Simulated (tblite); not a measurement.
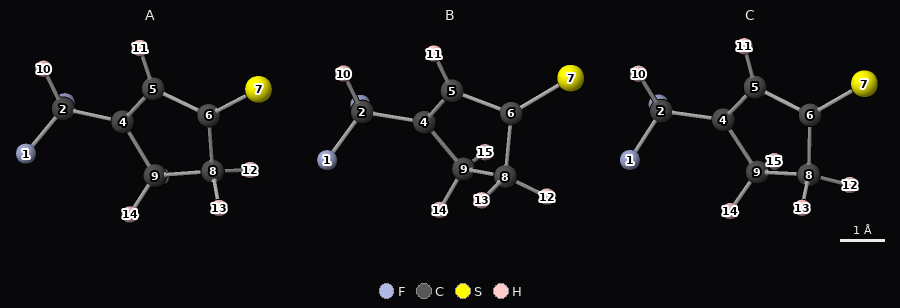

3 geometries from one relaxation of C₆H₆F₂S, in shuffled order. The picture is a ball-and-stick view, seen at a tilt.

Method: GFN2-xTB geometry optimisation, gas phase in tblite 0.8.0. 

### Order the frames from highest to lowest energy.

B, C, A. They are steps 0, 17, 65, at +12.8 kcal/mol, +2.24 kcal/mol relative to the last. Over 65 geometry steps the energy falls by 12.8 kcal/mol. The largest move after the best rigid fit is that of an H atom, 0.93 Å. By element the largest moves are H 0.93 Å, S 0.84 Å, C 0.31 Å, F 0.21 Å. Some distances before and after: C–C 1.308 → 1.342 Å, C–F 1.388 → 1.359 Å, C–H 1.101 → 1.075 Å, C–C 1.457 → 1.438 Å. Among the angles between lasting bonds that change: H–C–H 115.3° → 106.8°, C–C–C 97.9° → 105.2°, C–C–H 106.8° → 112.4°. Among other motions, torsion angles change about C–C by about 45°, C–C by about 40°, C–C by about 25°. The run took 1.4 s on 1 thread of Intel(R) Xeon(R) Processor @ 2.50GHz, with other jobs on the host.
